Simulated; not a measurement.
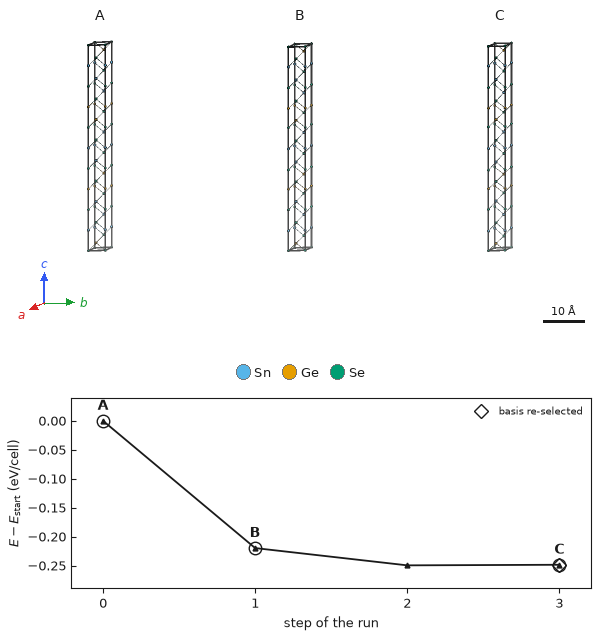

Frames of a relaxation of a crystal of Sn$_{3}$Ge$_{2}$Se$_{5}$ (a generated structure, set up in R-3m) (coarse preliminary run), marked on the history of the run. A ball-and-stick model of the conventional cell (3 times the calculation's cell), seen slightly off an axis. Lengths and directions refer to the drawn axes.

The calculation used DFT PBE, scalar-relativistic, plane waves, PAW. Set-up: plane-wave cutoff 420 eV; k-point mesh 6 × 6 × 6; occupations gaussian; smearing width 0.1 eV; no spin polarisation; cell and atoms relaxed; force threshold 0.04 eV/Å; at most 70 steps.

Question: What happens along the run?

Answer: Over 2 accepted moves (3 points after the start) the energy falls by 0.248 eV per cell of the calculation. The largest force component goes from 0.56 to 0.039 eV/Å. Pressure: −1.02 GPa at the start and 0.07 GPa at the end. The SCF was repeated once at an unchanged geometry on a basis and grid sized afresh for the cell, which shifted the energy by 1.0 meV per cell of the calculation at most. The largest moves relative to the cell, 0.29 Å, are those of Se atoms. Largest moves by element: Se 0.29 Å, Sn 0.20 Å, Ge 0.15 Å. Cell: a = b 4.211 → 4.160 Å (−1.2 %), c 51.578 → 51.273 Å (−0.6 %). Volume −3.0 %. Near-neighbour distances that change, for instance: Ge–Se 2.978 → 2.864 Å, Se–Sn 2.978 → 3.009 Å. Among the angles between lasting bonds that change: Sn–Se–Ge 180.0° → 176.3°, Ge–Se–Ge 90.0° → 86.9°, Se–Ge–Se 90.0° → 87.0°. The space group stays R-3m (No. 166). Cost: 59 s on 4 threads of Arm Neoverse V1 (shared host), peak memory 1.2 GiB. Energy changes below include the shifts from bases selected anew. From step 0 to 1: Se atoms move most (0.19 Å), volume −2.4 %, energy −0.220 eV per cell of the calculation. From step 1 to 3: Se atoms move most (0.10 Å), volume −0.6 %, energy −28.8 meV per cell of the calculation.

```tsv
step	E − E(0), meV/atom	largest force component, eV/Å	pressure, GPa	volume, Å³/atom	note
0	0.00	0.5581	-1.02	26.407	
1	-21.96	0.1441	-0.16	25.777	
2	-24.95	0.0386	0.07	25.610	
3	-24.85	0.0386	0.07	25.610	same geometry, new basis
```
